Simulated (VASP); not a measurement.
**Geometry relaxation, with input and output: MoTe2 (part 1 of 5)**

System: MoTe2 (Pmn2₁, 12 atoms in the cell).
Method: Kohn-Sham DFT of a periodic cell, PBE with D3(BJ), VASP PAW PBE potentials, recommended, no spin polarisation (VASP 6.6.1).

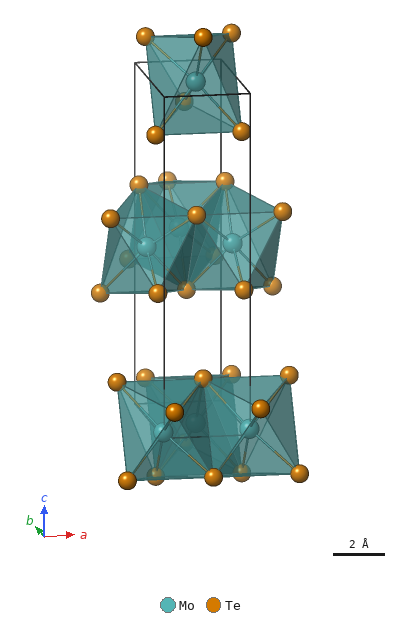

The input geometry (polyhedral view of the cell of the calculation, seen slightly off an axis; polyhedra are completed across the faces of the cell). An atom can appear more than once, as a periodic image.

**Results in brief**

| quantity | value |
| --- | --- |
| outcome | converged |
| space group (tolerance 0.01 Å) | Pmn2₁ (31) |
| electrons treated | 104 |
| free energy | −78.2288 eV |
| dispersion energy | −6.6283 eV |
| gap on the k-point mesh | none (metallic) |
| pressure | −0.01 GPa |
| final volume | 290.91 Å³ |
| largest force (length of the vector) at the end | 0.007 eV/Å |
| final cell | a = 3.466 Å, b = 6.348 Å, c = 13.223 Å, α = 90.00°, β = 90.00°, γ = 90.00° |
| hardware | 4 threads of Intel Xeon @ 2.50GHz (Skylake/Cascade Lake), 64 GiB of memory available, shared host |
| wall time | 63 min (CPU time 4.1 h) |
| peak memory | 0.83 GiB |

**INCAR**
```
ALGO = Normal ; EDIFF = 1E-6
EDIFFG = -0.01 ; ENCUT = 600
GGA = PE ; IBRION = 2
ISIF = 3 ; ISMEAR = 0
IVDW = 12 ; KPAR = 4
LASPH = True ; LCHARG = False
LREAL = False ; LWAVE = False
NELM = 80 ; NSW = 90
PREC = Accurate ; SIGMA = 0.03
```

**KPOINTS**
```
k-points
0
Gamma
  8 4 2
```

**POSCAR**
```
Te2Mo
1.0
    3.4770000000      0.0000000000      0.0000000000
    0.0000000000      6.3350000000      0.0000000000
    0.0000000000      0.0000000000     13.8890000000
Mo Te
4 8
Direct
    0.0000000000      0.6052000000      0.5003000000
    0.5000000000      0.3948000000      0.0003000000
    0.0000000000      0.0301000000      0.0147000000
    0.5000000000      0.9699000000      0.5147000000
    0.0000000000      0.8626000000      0.6557000000
    0.5000000000      0.1374000000      0.1557000000
    0.0000000000      0.6405000000      0.1125000000
    0.5000000000      0.3595000000      0.6125000000
    0.0000000000      0.2900000000      0.8593000000
    0.5000000000      0.7100000000      0.3593000000
    0.0000000000      0.2160000000      0.4027000000
    0.5000000000      0.7840000000      0.9027000000
```

Launch command:
```bash
cat potpaw_PBE.64/Mo_sv/POTCAR potpaw_PBE.64/Te/POTCAR > POTCAR
mpirun -np 4 vasp_std > vasp.out
```

**OSZICAR**
```
N       E                     dE             d eps       ncg     rms          rms(c)
DAV:   1     0.935645276384E+03    0.93565E+03   -0.55773E+04  4192   0.168E+03
DAV:   2    -0.100489581255E+02   -0.94569E+03   -0.92525E+03  4550   0.380E+02
DAV:   3    -0.717622894024E+02   -0.61713E+02   -0.60161E+02  4512   0.818E+01
DAV:   4    -0.742344591504E+02   -0.24722E+01   -0.24458E+01  4656   0.147E+01
DAV:   5    -0.743220767404E+02   -0.87618E-01   -0.87392E-01  5094   0.281E+00    0.303E+01
DAV:   6    -0.726373042847E+02    0.16848E+01   -0.11461E+01  4608   0.131E+01    0.117E+01
DAV:   7    -0.727319627431E+02   -0.94658E-01   -0.11811E+01  4584   0.104E+01    0.828E+00
DAV:   8    -0.718117330256E+02    0.92023E+00   -0.36621E+00  4544   0.652E+00    0.490E+00
DAV:   9    -0.718323401616E+02   -0.20607E-01   -0.55024E-01  4778   0.237E+00    0.236E+00
DAV:  10    -0.718206421841E+02    0.11698E-01   -0.11959E-01  4562   0.150E+00    0.119E+00
DAV:  11    -0.718235395668E+02   -0.28974E-02   -0.66502E-02  4812   0.144E+00    0.113E+00
DAV:  12    -0.718176288175E+02    0.59107E-02   -0.23485E-02  4836   0.805E-01    0.624E-01
DAV:  13    -0.718175744031E+02    0.54414E-04   -0.17174E-03  4344   0.156E-01    0.415E-01
DAV:  14    -0.718173987958E+02    0.17561E-03   -0.24254E-04  4374   0.769E-02    0.321E-01
DAV:  15    -0.718172914295E+02    0.10737E-03   -0.27849E-04  4882   0.575E-02    0.161E-01
DAV:  16    -0.718172829393E+02    0.84902E-05   -0.14112E-05  4146   0.145E-02    0.114E-01
DAV:  17    -0.718172709617E+02    0.11978E-04   -0.16768E-05  4888   0.142E-02    0.806E-02
DAV:  18    -0.718172644322E+02    0.65294E-05   -0.16881E-05  4900   0.143E-02    0.168E-02
DAV:  19    -0.718172635634E+02    0.86886E-06   -0.10867E-06  2346   0.380E-03
   1 F= -.78122212E+02 E0= -.78120947E+02  d E =-.781222E+02
       N       E                     dE             d eps       ncg     rms          rms(c)
DAV:   1    -0.729030586056E+02   -0.10858E+01   -0.30332E+01  3834   0.302E+01    0.114E+01
DAV:   2    -0.720913363588E+02    0.81172E+00   -0.95746E+00  4144   0.132E+01    0.512E+00
DAV:   3    -0.716661919754E+02    0.42514E+00   -0.32852E+00  4158   0.562E+00    0.375E+00
DAV:   4    -0.716057668898E+02    0.60425E-01   -0.27420E-01  3760   0.201E+00    0.106E+00
DAV:   5    -0.715918747822E+02    0.13892E-01   -0.13374E-01  4138   0.137E+00    0.107E+00
DAV:   6    -0.715894551704E+02    0.24196E-02   -0.35821E-02  4680   0.569E-01    0.365E-01
DAV:   7    -0.715880869122E+02    0.13683E-02   -0.91550E-03  4442   0.408E-01    0.185E-01
DAV:   8    -0.715880374630E+02    0.49449E-04   -0.10137E-03  4724   0.182E-01    0.104E-01
DAV:   9    -0.715880367517E+02    0.71132E-06   -0.64118E-05  4516   0.399E-02    0.867E-02
DAV:  10    -0.715880380043E+02   -0.12526E-05   -0.28380E-05  4970   0.270E-02    0.436E-02
DAV:  11    -0.715880338669E+02    0.41374E-05   -0.17026E-05  4530   0.239E-02    0.295E-02
DAV:  12    -0.715880335887E+02    0.27824E-06   -0.16974E-06  2410   0.492E-03
   2 F= -.78113916E+02 E0= -.78112545E+02  d E =0.829536E-02
       N       E                     dE             d eps       ncg     rms          rms(c)
DAV:   1    -0.721349393336E+02   -0.54691E+00   -0.88095E+00  3792   0.164E+01    0.557E+00
DAV:   2    -0.719587654557E+02    0.17617E+00   -0.35380E+00  4114   0.792E+00    0.317E+00
DAV:   3    -0.717551916265E+02    0.20357E+00   -0.12203E+00  4262   0.334E+00    0.212E+00
DAV:   4    -0.717483504150E+02    0.68412E-02   -0.73215E-02  3870   0.914E-01    0.617E-01
DAV:   5    -0.717407760239E+02    0.75744E-02   -0.41149E-02  4142   0.827E-01    0.406E-01
DAV:   6    -0.717401646250E+02    0.61140E-03   -0.60763E-03  4778   0.258E-01    0.149E-01
DAV:   7    -0.717400541512E+02    0.11047E-03   -0.15570E-03  4546   0.200E-01    0.101E-01
DAV:   8    -0.717399895153E+02    0.64636E-04   -0.44831E-04  4776   0.137E-01    0.559E-02
DAV:   9    -0.717399881197E+02    0.13956E-05   -0.44195E-05  4720   0.347E-02    0.335E-02
DAV:  10    -0.717399899490E+02   -0.18293E-05   -0.14490E-05  4336   0.168E-02    0.116E-02
DAV:  11    -0.717399909448E+02   -0.99580E-06   -0.55014E-06  3494   0.131E-02
   3 F= -.78146621E+02 E0= -.78145166E+02  d E =-.244092E-01
       N       E                     dE             d eps       ncg     rms          rms(c)
DAV:   1    -0.717616252069E+02   -0.21635E-01   -0.16179E+00  3822   0.635E+00    0.151E+00
DAV:   2    -0.717449710292E+02    0.16654E-01   -0.33828E-01  4256   0.245E+00    0.114E+00
DAV:   3    -0.717248319335E+02    0.20139E-01   -0.93971E-02  4298   0.954E-01    0.437E-01
DAV:   4    -0.717242156655E+02    0.61627E-03   -0.96237E-03  4442   0.304E-01    0.227E-01
DAV:   5    -0.717235909635E+02    0.62470E-03   -0.30572E-03  4410   0.226E-01    0.253E-01
DAV:   6    -0.717235526894E+02    0.38274E-04   -0.62875E-04  4708   0.810E-02    0.695E-02
DAV:   7    -0.717235600865E+02   -0.73971E-05   -0.15336E-04  4602   0.615E-02    0.531E-02
DAV:   8    -0.717235534241E+02    0.66624E-05   -0.45902E-05  4736   0.440E-02    0.348E-02
DAV:   9    -0.717235512746E+02    0.21495E-05   -0.43484E-06  3508   0.109E-02    0.208E-02
DAV:  10    -0.717235499384E+02    0.13362E-05   -0.15782E-06  2414   0.566E-03    0.915E-03
DAV:  11    -0.717235496126E+02    0.32578E-06   -0.37318E-07  2172   0.349E-03
   4 F= -.78163761E+02 E0= -.78162644E+02  d E =-.171403E-01
       N       E                     dE             d eps       ncg     rms          rms(c)
DAV:   1    -0.718244963125E+02   -0.10095E+00   -0.66075E+00  3830   0.128E+01    0.305E+00
DAV:   2    -0.717428256816E+02    0.81671E-01   -0.13293E+00  4264   0.485E+00    0.219E+00
DAV:   3    -0.716737411682E+02    0.69085E-01   -0.33629E-01  4314   0.181E+00    0.854E-01
DAV:   4    -0.716708185312E+02    0.29226E-02   -0.34885E-02  4444   0.597E-01    0.447E-01
DAV:   5    -0.716686474033E+02    0.21711E-02   -0.11321E-02  4408   0.435E-01    0.505E-01
DAV:   6    -0.716684269783E+02    0.22043E-03   -0.22785E-03  4718   0.158E-01    0.124E-01
DAV:   7    -0.716684738033E+02   -0.46825E-04   -0.54284E-04  4700   0.123E-01    0.101E-01
DAV:   8    -0.716684401548E+02    0.33649E-04   -0.18254E-04  4728   0.864E-02    0.674E-02
DAV:   9    -0.716684351508E+02    0.50040E-05   -0.16564E-05  4086   0.176E-02    0.370E-02
DAV:  10    -0.716684322648E+02    0.28860E-05   -0.58008E-06  3840   0.102E-02    0.160E-02
DAV:  11    -0.716684319057E+02    0.35914E-06   -0.78708E-07  2310   0.539E-03
   5 F= -.78177399E+02 E0= -.78176529E+02  d E =-.307785E-01
       N       E                     dE             d eps       ncg     rms          rms(c)
DAV:   1    -0.717130135391E+02   -0.44581E-01   -0.22400E+00  3720   0.682E+00    0.168E+00
DAV:   2    -0.716862900578E+02    0.26723E-01   -0.33969E-01  4282   0.225E+00    0.137E+00
DAV:   3    -0.716677396309E+02    0.18550E-01   -0.73017E-02  4136   0.924E-01    0.390E-01
DAV:   4    -0.716653903696E+02    0.23493E-02   -0.15719E-02  4562   0.449E-01    0.306E-01
DAV:   5    -0.716650756502E+02    0.31472E-03   -0.27295E-03  4558   0.198E-01    0.288E-01
DAV:   6    -0.716650662880E+02    0.93621E-05   -0.35559E-04  4648   0.874E-02    0.155E-01
DAV:   7    -0.716650983188E+02   -0.32031E-04   -0.49768E-04  4810   0.136E-01    0.130E-01
DAV:   8    -0.716650484294E+02    0.49889E-04   -0.23610E-04  4886   0.921E-02    0.734E-02
DAV:   9    -0.716650490397E+02   -0.61033E-06   -0.15344E-05  3928   0.139E-02    0.511E-02
DAV:  10    -0.716650480452E+02    0.99447E-06   -0.18903E-06  2480   0.740E-03
   6 F= -.78190979E+02 E0= -.78190008E+02  d E =-.135803E-01
       N       E                     dE             d eps       ncg     rms          rms(c)
DAV:   1    -0.720206736827E+02   -0.35562E+00   -0.18831E+01  3720   0.198E+01    0.464E+00
DAV:   2    -0.717808659109E+02    0.23981E+00   -0.26181E+00  4264   0.617E+00    0.368E+00
DAV:   3    -0.716523447719E+02    0.12852E+00   -0.50135E-01  4206   0.248E+00    0.113E+00
DAV:   4    -0.716309612703E+02    0.21384E-01   -0.11276E-01  4486   0.127E+00    0.823E-01
DAV:   5    -0.716297953258E+02    0.11659E-02   -0.21883E-02  4580   0.595E-01    0.743E-01
DAV:   6    -0.716296903622E+02    0.10496E-03   -0.55629E-03  4700   0.394E-01    0.404E-01
DAV:   7    -0.716294449209E+02    0.24544E-03   -0.52421E-03  4698   0.422E-01    0.346E-01
DAV:   8    -0.716292203969E+02    0.22452E-03   -0.11842E-03  4726   0.195E-01    0.192E-01
DAV:   9    -0.716292264333E+02   -0.60364E-05   -0.10521E-04  4562   0.402E-02    0.140E-01
DAV:  10    -0.716292216490E+02    0.47843E-05   -0.11578E-05  3934   0.167E-02    0.775E-02
DAV:  11    -0.716292182367E+02    0.34123E-05   -0.48892E-06  3680   0.781E-03    0.411E-02
DAV:  12    -0.716292174355E+02    0.80124E-06   -0.61532E-07  2226   0.297E-03
   7 F= -.78206794E+02 E0= -.78205972E+02  d E =-.293952E-01
       N       E                     dE             d eps       ncg     rms          rms(c)
DAV:   1    -0.716992324878E+02   -0.70014E-01   -0.35376E+00  3760   0.929E+00    0.240E+00
DAV:   2    -0.716423736633E+02    0.56859E-01   -0.85093E-01  4342   0.362E+00    0.194E+00
DAV:   3    -0.715988736192E+02    0.43500E-01   -0.18850E-01  4292   0.139E+00    0.621E-01
DAV:   4    -0.715960839890E+02    0.27896E-02   -0.26265E-02  4474   0.520E-01    0.316E-01
DAV:   5    -0.715943778183E+02    0.17062E-02   -0.81127E-03  4542   0.364E-01    0.341E-01
DAV:   6    -0.715944045171E+02   -0.26699E-04   -0.74493E-04  4712   0.106E-01    0.121E-01
DAV:   7    -0.715944611740E+02   -0.56657E-04   -0.47484E-04  4822   0.129E-01    0.885E-02
DAV:   8    -0.715944133920E+02    0.47782E-04   -0.27117E-04  4796   0.989E-02    0.437E-02
DAV:   9    -0.715944120482E+02    0.13438E-05   -0.16055E-05  3850   0.168E-02    0.294E-02
DAV:  10    -0.715944107582E+02    0.12900E-05   -0.25257E-06  3016   0.738E-03    0.189E-02
DAV:  11    -0.715944092029E+02    0.15553E-05   -0.14116E-06  2326   0.480E-03    0.595E-03
DAV:  12    -0.715944090902E+02    0.11272E-06   -0.41256E-07  2172   0.217E-03
   8 F= -.78216591E+02 E0= -.78215533E+02  d E =-.979678E-02
       N       E                     dE             d eps       ncg     rms          rms(c)
DAV:   1    -0.717219893241E+02   -0.12758E+00   -0.63568E+00  3754   0.125E+01    0.321E+00
DAV:   2    -0.716176299586E+02    0.10436E+00   -0.15290E+00  4320   0.484E+00    0.257E+00
DAV:   3    -0.715419067215E+02    0.75723E-01   -0.32081E-01  4258   0.183E+00    0.825E-01
DAV:   4    -0.715371496241E+02    0.47571E-02   -0.46868E-02  4490   0.681E-01    0.415E-01
DAV:   5    -0.715340142419E+02    0.31354E-02   -0.14966E-02  4516   0.498E-01    0.440E-01
DAV:   6    -0.715341287466E+02   -0.11450E-03   -0.18140E-03  4712   0.203E-01    0.173E-01
DAV:   7    -0.715341103526E+02    0.18394E-04   -0.13555E-03  4792   0.223E-01    0.138E-01
DAV:   8    -0.715340513297E+02    0.59023E-04   -0.37897E-04  4766   0.112E-01    0.608E-02
DAV:   9    -0.715340515315E+02   -0.20176E-06   -0.28827E-05  4464   0.207E-02    0.384E-02
DAV:  10    -0.715340490410E+02    0.24904E-05   -0.30349E-06  2978   0.920E-03    0.197E-02
DAV:  11    -0.715340472705E+02    0.17705E-05   -0.24438E-06  2828   0.538E-03    0.844E-03
DAV:  12    -0.715340470117E+02    0.25876E-06   -0.44942E-07  2208   0.223E-03
   9 F= -.78217121E+02 E0= -.78216333E+02  d E =-.103269E-01
       N       E                     dE             d eps       ncg     rms          rms(c)
DAV:   1    -0.716123829599E+02   -0.78336E-01   -0.15452E+00  3750   0.616E+00    0.160E+00
DAV:   2    -0.715864294007E+02    0.25954E-01   -0.37513E-01  4320   0.244E+00    0.127E+00
DAV:   3    -0.715679646061E+02    0.18465E-01   -0.80594E-02  4224   0.901E-01    0.389E-01
DAV:   4    -0.715668273107E+02    0.11373E-02   -0.11970E-02  4560   0.344E-01    0.211E-01
DAV:   5    -0.715660334262E+02    0.79388E-03   -0.37149E-03  4528   0.247E-01    0.233E-01
DAV:   6    -0.715660979067E+02   -0.64481E-04   -0.65283E-04  4800   0.141E-01    0.119E-01
DAV:   7    -0.715660284166E+02    0.69490E-04   -0.45959E-04  4732   0.129E-01    0.786E-02
DAV:   8    -0.715660195368E+02    0.88797E-05   -0.55968E-05  4432   0.359E-02    0.357E-02
DAV:   9    -0.715660205304E+02   -0.99359E-06   -0.63091E-06  4058   0.104E-02
  10 F= -.78219013E+02 E0= -.78218224E+02  d E =-.122189E-01
       N       E                     dE             d eps       ncg     rms          rms(c)
DAV:   1    -0.715941084161E+02   -0.28089E-01   -0.73747E-01  3720   0.439E+00    0.919E-01
DAV:   2    -0.715868618490E+02    0.72466E-02   -0.43882E-02  4130   0.972E-01    0.308E-01
DAV:   3    -0.715847598858E+02    0.21020E-02   -0.11752E-02  4714   0.379E-01    0.319E-01
DAV:   4    -0.715840859441E+02    0.67394E-03   -0.23961E-03  4534   0.187E-01    0.925E-02
DAV:   5    -0.715839251919E+02    0.16075E-03   -0.82053E-04  4474   0.126E-01    0.650E-02
DAV:   6    -0.715839139498E+02    0.11242E-04   -0.17348E-04  4746   0.772E-02    0.380E-02
DAV:   7    -0.715839002133E+02    0.13736E-04   -0.10550E-04  4828   0.591E-02    0.182E-02
DAV:   8    -0.715838941816E+02    0.60318E-05   -0.15261E-05  4270   0.209E-02    0.121E-02
DAV:   9    -0.715838940496E+02    0.13198E-06   -0.13007E-06  2342   0.525E-03
  11 F= -.78224057E+02 E0= -.78223309E+02  d E =-.504402E-02
       N       E                     dE             d eps       ncg     rms          rms(c)
DAV:   1    -0.715888448298E+02   -0.49506E-02   -0.65226E-02  3720   0.131E+00    0.274E-01
DAV:   2    -0.715882069858E+02    0.63784E-03   -0.38522E-03  4150   0.288E-01    0.915E-02
DAV:   3    -0.715880194370E+02    0.18755E-03   -0.10274E-03  4714   0.111E-01    0.943E-02
DAV:   4    -0.715879590397E+02    0.60397E-04   -0.21244E-04  4578   0.549E-02    0.273E-02
DAV:   5    -0.715879424333E+02    0.16606E-04   -0.69703E-05  4488   0.358E-02    0.190E-02
DAV:   6    -0.715879403316E+02    0.21017E-05   -0.12758E-05  4196   0.200E-02    0.985E-03
DAV:   7    -0.715879387036E+02    0.16280E-05   -0.91325E-06  3874   0.179E-02    0.589E-03
DAV:   8    -0.715879375046E+02    0.11990E-05   -0.15483E-06  2536   0.777E-03    0.360E-03
DAV:   9    -0.715879374689E+02    0.35740E-07   -0.38474E-07  2070   0.240E-03
  12 F= -.78224299E+02 E0= -.78223545E+02  d E =-.528593E-02
       N       E                     dE             d eps       ncg     rms          rms(c)
DAV:   1    -0.715837486759E+02    0.41888E-02   -0.16264E-01  3720   0.215E+00    0.416E-01
DAV:   2    -0.715822669509E+02    0.14817E-02   -0.16873E-02  4330   0.592E-01    0.196E-01
DAV:   3    -0.715815843378E+02    0.68261E-03   -0.51669E-03  4254   0.229E-01    0.164E-01
DAV:   4    -0.715814388447E+02    0.14549E-03   -0.45393E-04  4254   0.862E-02    0.494E-02
DAV:   5    -0.715813992455E+02    0.39599E-04   -0.33084E-04  4476   0.701E-02    0.357E-02
DAV:   6    -0.715814010251E+02   -0.17796E-05   -0.52762E-05  4672   0.358E-02    0.198E-02
DAV:   7    -0.715814006549E+02    0.37022E-06   -0.28159E-05  4770   0.320E-02    0.995E-03
DAV:   8    -0.715814013597E+02   -0.70484E-06   -0.60292E-06  3644   0.132E-02
  13 F= -.78225945E+02 E0= -.78225179E+02  d E =-.164612E-02
       N       E                     dE             d eps       ncg     rms          rms(c)
DAV:   1    -0.715760363242E+02    0.53643E-02   -0.17702E-01  3720   0.224E+00    0.435E-01
DAV:   2    -0.715744205967E+02    0.16157E-02   -0.18394E-02  4330   0.619E-01    0.206E-01
DAV:   3    -0.715736760138E+02    0.74458E-03   -0.56047E-03  4252   0.239E-01    0.170E-01
DAV:   4    -0.715735182205E+02    0.15779E-03   -0.49479E-04  4254   0.901E-02    0.512E-02
DAV:   5    -0.715734755917E+02    0.42629E-04   -0.35461E-04  4468   0.727E-02    0.376E-02
DAV:   6    -0.715734774528E+02   -0.18610E-05   -0.57312E-05  4680   0.374E-02    0.205E-02
```
